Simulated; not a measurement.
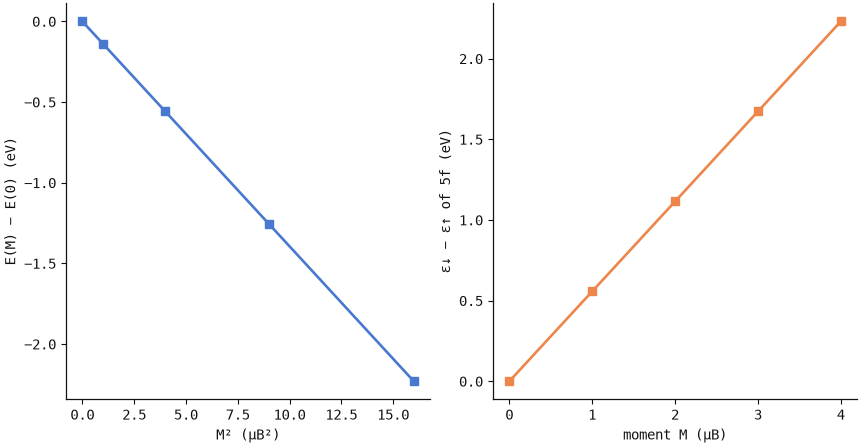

For Cf⁺ in [Rn] 5f10 7s1, the spin moment of the 5f shell is fixed at a series of values. Level of theory: scalar-relativistic Kohn-Sham, PBE, spin-polarised, spherical densities, finite nucleus. Computed with the in-house radial solver. The plot shows the energy and the exchange splitting.

Q: What is the spin-polarisation energy, and which exchange integral follows?

A: The energy falls with the moment, to −2.23 eV at M = 4 μB, the largest moment run, in line with Hund's first rule (at fractional spins the functional's fractional-spin error adds to the fall). A fit E = −I M²/4 gives an exchange integral I of about 0.56 eV, and the exchange splitting grows nearly in proportion to M, to 2.23 eV (0.56 eV per μB).

Timing: 5 timed runs behind this took 0.35 to 0.36 s of wall time each (median 0.36 s), on one thread (processor not recorded).
